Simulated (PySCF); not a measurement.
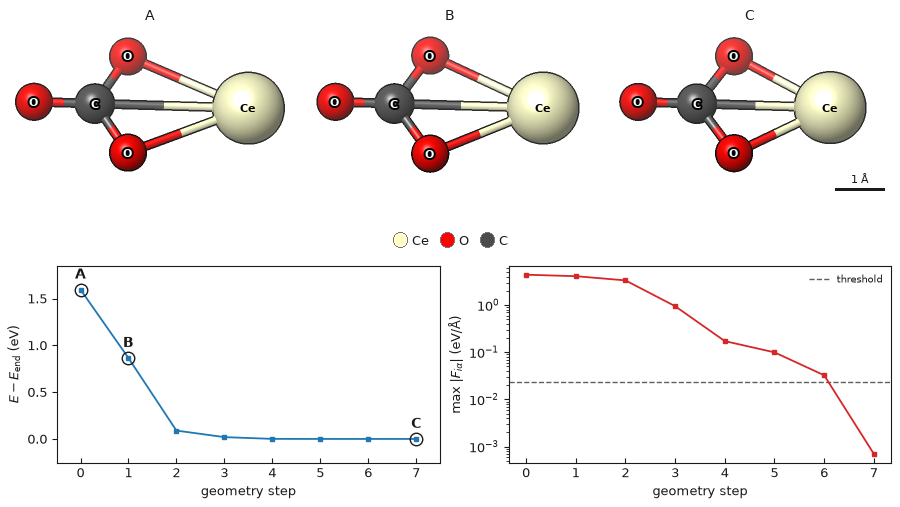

Frames of a relaxation of CeCO3, marked on the history of the run. A ball-and-stick model, seen at a tilt.

Theory: RKS PBE0, Ce lcecp-0-SVP with ECP48, O def2-SVP, C def2-SVP; non-relativistic Hamiltonian with scalar-relativistic core potentials; density fitting in PySCF.

Input
```
mol = gto.M(atom='''
Ce     0.00000     0.00000    -0.93768
O      1.10000    -0.00000     1.53632
O     -1.10000     0.00000     1.53632
C      0.00000     0.00000     2.21632
O      0.00000     0.00000     3.46632''',
    basis={'Ce': 'lcecp-0-SVP', 'O': 'def2-SVP', 'C': 'def2-SVP'},
    ecp={'Ce': 'lcecp-0-SVP'},
    charge=0, spin=0)
mf = dft.RKS(mol, xc='PBE0')
mf.grids.atom_grid = (50, 194)  # f atoms: at least (60, 302), unpruned
mf = mf.density_fit()  # Ce AutoAux, O def2-universal-JKFIT, C def2-universal-JKFIT
mf.conv_tol = 1e-08; mf.max_cycle = 55
mf.kernel(dm0)
# quasi-Newton relaxation in Cartesian coordinates to a largest gradient under 0.00045 Eh/bohr, steps kept in the point group
```

Run as
```bash
OMP_NUM_THREADS=2 python run.py
```

What happens along the run?

Answer. After 7 geometry steps the energy has fallen by 1.596 eV. The largest force component goes from 4.4 to 0.0007 eV/Å. The atom that moves furthest after the best rigid fit is Ce1 (0.38 Å). By element the largest moves are Ce 0.38 Å, O 0.12 Å, C 0.04 Å. Some distances before and after: Ce1–O2 2.708 → 2.264 Å, Ce1–C4 3.154 → 2.737 Å, O2–C4 1.293 → 1.347 Å, C4–O5 1.250 → 1.204 Å. Bond angles that change, for instance: O2–Ce1–O3 47.9° → 58.7°, O2–C4–O3 116.6° → 110.9°, O2–Ce1–C4 24.0° → 29.3°. The run took 21 s on 2 threads of Arm Neoverse V2, on a shared host, peak memory 0.69 GiB. From step 0 to 1: Ce1 moves most (0.11 Å), energy −0.731 eV. From step 1 to 7: Ce1 moves most (0.27 Å), energy −0.865 eV.

| step | E − E(0), eV | largest force component, eV/Å |
| --- | --- | --- |
| 0 | 0.0000 | 4.3985 |
| 1 | -0.7310 | 4.0920 |
| 2 | -1.5064 | 3.3354 |
| 3 | -1.5762 | 0.9474 |
| 4 | -1.5950 | 0.1721 |
| 5 | -1.5956 | 0.0994 |
| 6 | -1.5957 | 0.0324 |
| 7 | -1.5957 | 0.0007 |
